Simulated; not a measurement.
Geometry relaxation, with input and output: CsEuCl3 (part 1 of 2)

The run: geometry relaxation of CsEuCl3 (P4/mbm, 10 atoms in the cell). Method and program: DFT PBE+U, scalar-relativistic, plane waves, PAW, Ueff = 6 eV on Eu f, spin-polarised.

Figures and captions count atoms from 1; the log counts them from 0 in places.

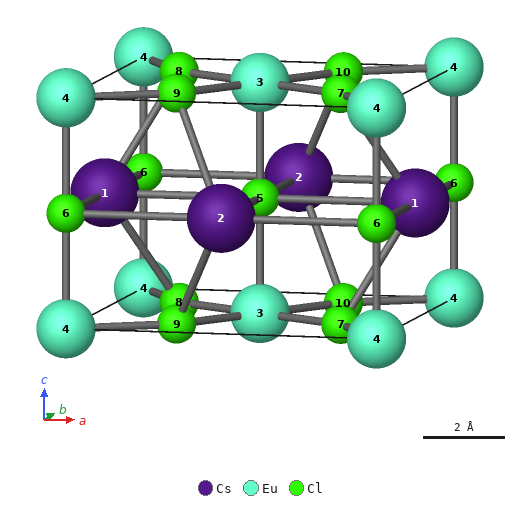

**Figure 1.** The structure as given in the input (ball-and-stick view of the cell of the calculation, seen slightly off an axis; atoms are numbered from 1 in the order of the input).

### The input
```yaml
crystal:
  lattice:
    - [7.9320712551, 0.0, 0.0]
    - [0.0, 7.9320712551, 0.0]
    - [0.0, 0.0, 5.7743319265]
  atoms:
    - { symbol: Cs, position: [0.0, 0.5, 0.5] }
    - { symbol: Cs, position: [0.5, 0.0, 0.5] }
    - { symbol: Eu, position: [0.5, 0.5, 0.0], spin: 7.55 }
    - { symbol: Eu, position: [0.0, 0.0, 0.0], spin: -7.55 }
    - { symbol: Cl, position: [0.5, 0.5, 0.5] }
    - { symbol: Cl, position: [0.0, 0.0, 0.5] }
    - { symbol: Cl, position: [0.8079536384, 0.3079536384, 0.0] }
    - { symbol: Cl, position: [0.1920463616, 0.6920463616, 0.0] }
    - { symbol: Cl, position: [0.3079536384, 0.1920463616, 0.0] }
    - { symbol: Cl, position: [0.6920463616, 0.8079536384, 0.0] }
basis:
  ecutwfc: 420
  ecutrho_ratio: 4
kpoints:
  mp_grid: { grid: [2, 2, 4] }
hamiltonian:
  xc: pbe
  hubbard: { sites: [{ species: Eu, l: f, u_eff: 6.0 }] }
scf:
  occupations: { method: gaussian, width: 0.05 }
  lower_state_search: "off"
output:
  forces: true
  stress: true
  eigenvalues: true
  populations: true
magnetization:
  spin_polarized: true
relax:
  f_tol: 0.01
  max_steps: 30
  cell: { stress_tol: 0.05 }
checkpoint:
  read: start.run
  write: ck
  compress: false
  write_wavefunctions: false
  write_every: 100000
```

Machine: 8 threads of Intel Xeon @ 2.70GHz, 189 GiB of memory available, shared host.

Command:
```bash
dft run input.yaml --threads 8 --pin off --max-ram 22528MiB --backend cpu --events-out ev --progress --plain --runs-dir out
```

### Output
```
Warning: checkpoint.read: spin seed differs: saved 873d2b16acf1…, current 61c6787bd480…; the loaded state replaces the seed-built initial guess (but the starting_ns of a DFT+U solve that opens without the state's occupation matrices), so the run may converge into the producing seed's basin, or, where the symmetry group that follows from this deck's starting moments and starting_ns does not hold the saved magnetisation, lose that magnetisation at its first build. Where atoms have moved since the state was saved, this difference can also decide whether moments are moved with them. A self-consistent run of this deck without the state starts from its starting moments and, under a DFT+U term, its starting_ns
Cs: projections on atomic orbitals take those of the free atom [Kr 4d10] 5s2 5p6 6s1, of charge +0.00 (hamiltonian.pseudopotentials.projection_atoms); the dataset's partial waves leave at most 8.5e-6 of an orbital's norm unspanned inside its sphere
Eu: projections on atomic orbitals take those of the free atom [Kr 4d10] 4f7 5s2 5p6 5d0 6s2, of charge +0.00 (hamiltonian.pseudopotentials.projection_atoms); the dataset's partial waves leave at most 1.0e-3 of an orbital's norm unspanned inside its sphere
Cl: projections on atomic orbitals take those of the free atom [Ne] 3s2 3p5, of charge +0.00 (hamiltonian.pseudopotentials.projection_atoms); the dataset's partial waves leave at most 2.1e-7 of an orbital's norm unspanned inside its sphere
Engine: dft, x86_64-unknown-linux-gnu
Pseudopotentials: kind: paw
Pseudopotential: Cs, paw, valence charge 9, recommended cutoff 420 eV (normal), Cs.paw
Pseudopotential: Eu, paw, valence charge 17, recommended cutoff 420 eV (normal), Eu.paw
Pseudopotential: Cl, paw, valence charge 7, recommended cutoff 420 eV (normal), Cl.paw
Functional definition: PBE
  parameter kappa = 0.804
  parameter beta = 0.06672455060314922
  exchange = pbe_x(kappa = kappa, mu = beta*pi^2/3)
  correlation = pbe_c(beta = beta)
Crystal: 10 atoms, lattice volume = 363.308 Å³
Basis set: ecut = 420 eV, 7107 PW (Γ), exchange–correlation on 108×108×80 points (8 copies of the dense FFT grid, shifted against one another)
Bands: 66, of which v1, the nominal top of the filled ones, is band 47 counted from 1 (46 counted from 0)
Symmetry: 8 space group operations
Space group: P4/m (ITA 83), of the structure as read, at distance tolerance 7.1e-5 Å
Magnetic group: BNS 127.393 (UNI 1053), of the structure as read, at distance tolerance 7.1e-5 Å
k-points: 9 of 16
Non-local potential: Cs, projectors of the file, l = 0: 3, l = 1: 2, l = 2: 2, l = 3: 2
Non-local potential: Eu, projectors of the file, l = 0: 3, l = 1: 2, l = 2: 2, l = 3: 3
Non-local potential: Cl, projectors of the file, l = 0: 2, l = 1: 2, l = 2: 2
PAW form: soft (Blöchl's): semilocal exchange-correlation on the pseudo side does not see the compensation charge
PAW one-centre angular grid: Cs, 194 points (default); XC on 64 Gauss nodes
PAW one-centre angular grid: Eu, 590 points (default); XC on 64 Gauss nodes
PAW one-centre angular grid: Cl, 110 points (default); XC on 64 Gauss nodes
Initial density: read from a saved state, or passed on in memory by an earlier SCF of this step, an earlier step, the calling program or the single point that the run made first
Starting moments: Σ|m| = 15.1 μB on 2 of 10 sites; this step starts from the density that it was given
Initial wavefunctions: pseudopotential atomic-orbital guess
Functional: x = pbe(κ = 0.804, μ = 0.2195149727645171), c = pbe(β = 0.06672455060314922)
iter 1 solved again at ethr=6.31e-7 eV; its pass at ethr=3.10e-3 eV (dr2=5.94e-4 eV) is discarded
SCF iter   1: F=—  HF=-35373.864163 eV  |F-HF|=—  |Δ(HF+E_count)|=         —  Δρ=1.31e-6 (↑1.09e-6 ↓1.31e-6)  dr2=1.81e-8  dr2_m=1.40e-9  M=0.000 μB ∫|m|=14.172 μB  β_m=0.30  ethr=6.31e-7  ⟨swp⟩=5.5  Hψ=11089  notcnv=0  defer=3
eigensolver tolerance schedule: the retry pair's looser diagonalisation over-reported the residual by 32754.34 of it (diagonalisation noise at an unbounded share of the residual, at the tolerance the schedule requests for it); recorded, not acted on — ethr = c·dr2/N_el stays at c = 1.0e-1
preconditioner: auto → Resta (q_TF=auto, 2.178 Å⁻¹)  ε∞=3.2  [insulator: Δε(μ)=3.621 eV  Ē_g=12.251 eV  σ=0.050 eV  W_gap=1.00  n_scr=64 (ndim 8)  ℏωp=18.1 eV  f_vac=0.095  D(μ)=0.00/eV (n_scr^D=0)  ε∞_Penn≈3.2]
spin=Collinear: Resta preconditioning applied to the charge; magnetization (m = ρ↑ − ρ↓) channel mixes plain (no charge-response kernel on spin).
SCF iter   2: F=—  HF=-35373.864315 eV  |F-HF|=—  |Δ(HF+E_count)|=   1.52e-4  Δρ=1.08e-6 (↑1.08e-6 ↓6.62e-7)  dr2=1.09e-8  dr2_m=8.79e-10  M=0.000 μB ∫|m|=14.172 μB  β_m=0.47  ethr=1.93e-11  ⟨swp⟩=14.9  Hψ=8090  notcnv=0
iter 3 did not close the SCF: its close was put off until two iterations running show no level that it waits for move by more than its bar (scf_convergence_deferred on its scf_iter line)
SCF iter   3: F=-35373.864316 eV  HF=-35373.864315 eV  |F-HF|=2.81e-9  |Δ(HF+E_count)|=   4.34e-9  Δρ=6.00e-7 (↑6.00e-7 ↓4.74e-7)  dr2=4.86e-9  dr2_m=2.61e-10  M=0.000 μB ∫|m|=14.172 μB  β_m=0.74  ethr=1.16e-11  ⟨swp⟩=1.8  Hψ=3446  notcnv=0
SCF iter   4: F=-35373.864316 eV  HF=-35373.864316 eV  |F-HF|=4.15e-10  |Δ(HF+E_count)|=   4.45e-9  Δρ=1.79e-7 (↑1.79e-7 ↓1.63e-7)  dr2=4.56e-10  dr2_m=2.16e-11  M=0.000 μB ∫|m|=14.172 μB  ethr=5.17e-12  ⟨swp⟩=2.6  Hψ=3819  notcnv=0
SCF 1 converged in 4 iterations: F = -35373.864316 eV  dr2 = 4.56e-10
  greatest PAW one-centre occupation: 1.000 electrons in one spin orbital (limit 2), on the Eu atom at site 2 (counted from 0), in its partial waves of l = 0
relax step   1: F+E_penalty+E_count = -35373.86431550 eV  Δ(F+E_penalty+E_count) = +0.000e0 eV  max|allowed force component| = 3.484e-3 eV/Å  Δτ_max = 0.0000 Å  P = +0.007 GPa  Ω = 363.308 Å³  (4 SCF iters, dr2 threshold 1.00e-7 eV, accepted)
Initial density: handed on by an earlier stage of this run
Initial wavefunctions: pseudopotential atomic-orbital guess (no wavefunctions were taken with the density)
iter 1 solved again at ethr=6.32e-7 eV; its pass at ethr=3.10e-3 eV (dr2=5.95e-4 eV) is discarded
SCF iter   1: F=—  HF=-35373.864161 eV  |F-HF|=—  |Δ(HF+E_count)|=         —  Δρ=8.84e-7 (↑8.84e-7 ↓8.18e-7)  dr2=8.85e-9  dr2_m=5.96e-10  M=0.000 μB ∫|m|=14.172 μB  β_m=0.30  ethr=6.32e-7  ⟨swp⟩=5.5  Hψ=11091  notcnv=0  defer=3
eigensolver tolerance schedule: the retry pair's looser diagonalisation over-reported the residual by 67149.53 of it (diagonalisation noise at an unbounded share of the residual, at the tolerance the schedule requests for it); recorded, not acted on — ethr = c·dr2/N_el stays at c = 1.0e-1
spin=Collinear: Resta preconditioning applied to the charge; magnetization (m = ρ↑ − ρ↓) channel mixes plain (no charge-response kernel on spin).
SCF iter   2: F=—  HF=-35373.864316 eV  |F-HF|=—  |Δ(HF+E_count)|=   1.54e-4  Δρ=3.14e-7 (↑3.14e-7 ↓2.88e-7)  dr2=6.31e-10  dr2_m=1.08e-10  M=0.000 μB ∫|m|=14.172 μB  β_m=0.27  ethr=9.42e-12  ⟨swp⟩=4.8  Hψ=3755  notcnv=0  defer=2
SCF iter   3: F=—  HF=-35373.864316 eV  |F-HF|=—  |Δ(HF+E_count)|=  1.82e-10  Δρ=1.66e-7 (↑1.66e-7 ↓1.59e-7)  dr2=2.60e-10  dr2_m=2.58e-11  M=0.000 μB ∫|m|=14.172 μB  β_m=0.42  ethr=1.00e-12  ⟨swp⟩=13.6  Hψ=7094  notcnv=0
SCF iter   4: F=-35373.864316 eV  HF=-35373.864316 eV  |F-HF|=0.00e0  |Δ(HF+E_count)|=  1.46e-11  Δρ=8.33e-8 (↑7.88e-8 ↓8.33e-8)  dr2=8.88e-11  dr2_m=5.58e-12  M=0.000 μB ∫|m|=14.172 μB  ethr=1.00e-12  ⟨swp⟩=3.7  Hψ=4069  notcnv=0
SCF 2 converged in 4 iterations: F = -35373.864316 eV  dr2 = 8.88e-11
relax step   2: F+E_penalty+E_count = -35373.86431550 eV  Δ(F+E_penalty+E_count) = -3.565e-10 eV  max|allowed force component| = 3.483e-3 eV/Å  Δτ_max = 0.0000 Å  P = +0.007 GPa  Ω = 363.308 Å³  stress off target by 8.32e-3 GPa  SCF on the basis re-selected at this cell (its energy is not comparable with the rows above)  (4 SCF iters)
```

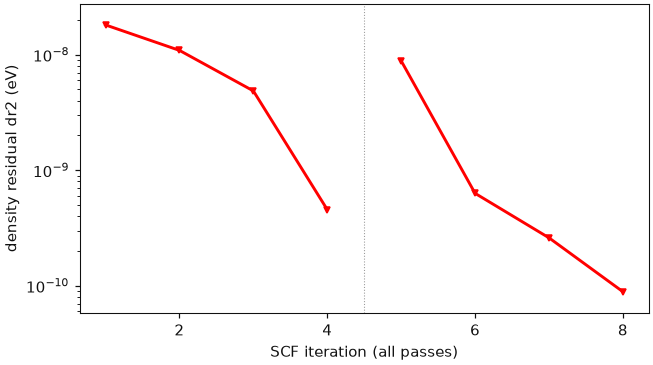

**Figure 2.** Convergence of the self-consistent field: density residual dr2 against the SCF iteration. The dotted lines part the SCF passes of the relaxation: geometry steps, rejected trials and re-solves on a re-selected basis. The passes take 4 and 4 iterations.

```
basis re-selected at this cell: Δ(F+E_penalty+E_count) = -3.565e-10 eV, ΔP = +0.000 GPa vs the last step (what re-selecting the basis moved, of the pressure what is left beyond the Pulay correction that the steps carried, after the strain that the cell walked since its last selection, with what the two solves' SCF thresholds leave and, on support functions, any second-order correction that the steps lacked; it is no measure of the basis error at this ecutwfc). This SCF's stress stands 8.32e-3 GPa from its target on what of the cell is left free (relax.cell.stress_tol is 5.00e-2 GPa) and its largest allowed force component is 3.48e-3 eV/Å (relax.f_tol is 1.00e-2 eV/Å): within both
SCF converged after 4 iterations
Magnetization: 0.0000 μB (47.0000 up, 47.0000 down)
Absolute magnetization: 14.1722 μB (∫|ρ↑−ρ↓|, with the PAW one-centre terms)
Spin contamination: 7.0132 ħ² per cell (⟨S²⟩ above its minimum at these occupations)
Per-site moments (μB) at R_I (Å): [(-1.7346017112025067e-9, 1.4859603559712407), (-1.7346010260184993e-9, 1.4859603559712407), (6.86279074843118, 1.1874952595425787), (-6.862790593275295, 1.187495259542579), (-0.012218684417257443, 1.1909559598406252), (0.012218678088750939, 1.1909559598406252), (-7.96596706848223e-9, 1.187495259542579), (-7.965967939087227e-9, 1.1874952595425787), (-7.965968292707627e-9, 1.1874952595425787), (-7.965967997548169e-9, 1.1874952595425792)]
Free energy (F): -35373.864316 eV
Harris-Foulkes:  -35373.864316 eV  (|F-HF|=0.00e0)
Internal energy: -35373.864316 eV  (E = F + TS)
E sigma→0 (E₀):  -35373.864316 eV
Fermi energy:    5.166754 eV
--- Per-component energies (eV) ---
  E_band       = -450.327259
  E_kinetic    = 1950.389401
  E_local      = -7740.553660  (includes V_loc(G=0)·N_el)
  E_nonlocal   = 1197.563709
  E_hartree    = 3028.541613
  E_xc         = -1346.106545
  E_vxc        = -1390.859025  (∫ρ·V_xc dr)
  E_hubbard    = 0.141843  (on-site DFT+U / exact-exchange correction)
  E_vhub       = -41.757424  (the Hubbard potential's part of the band-sum identity)
  E_paw        = -26876.157843  (= ΣΔE_a)
  E_vpaw       = -482.194089  (= ΣTr[D̂ρ^β])
  E_aug_tail   = 0.000536  (compensation charges beyond the density's cutoff)
  E_ewald      = -5587.683370
  E_smearing   = -0.000000  (= −TS)
  E_closure    = 0.000000  (closes the sum)
  Σ components = -35373.864316   (vs F -35373.864316, Δ=0.00e0)
--- Forces (eV/Å), atoms counted from 1 ---
  atom   1  Cs     0.00000000    -0.00000000    -0.00000000
  atom   2  Cs     0.00000000    -0.00000000    -0.00000000
  atom   3  Eu     0.00000000    -0.00000000    -0.00000000
  atom   4  Eu     0.00000000    -0.00000000    -0.00000000
  atom   5  Cl     0.00000000    -0.00000000    -0.00000000
  atom   6  Cl     0.00000000    -0.00000000    -0.00000000
  atom   7  Cl    -0.00348312    -0.00348268    -0.00000000
  atom   8  Cl     0.00348312     0.00348268     0.00000000
  atom   9  Cl    -0.00348268     0.00348312    -0.00000000
  atom  10  Cl     0.00348268    -0.00348312     0.00000000
  max |Σ_I F_I| component: 8.67e-19 eV/Å
--- Stress (GPa, compression-positive) ---
        0.008322      -0.000000       0.000000
        0.000000       0.008322      -0.000000
        0.000000      -0.000000       0.003266
  P = ⅓ Tr σ = 0.0066 GPa (0.066 kbar)
--- Band table (eV; the first three rows and the last of 18) ---
```

The PBE+U cell relaxation behind this (10 atoms in its input) took 18 s of wall time on 8 threads of Intel Xeon at 2.7 GHz. The machine was shared, so the time is rough. The program was a development build.
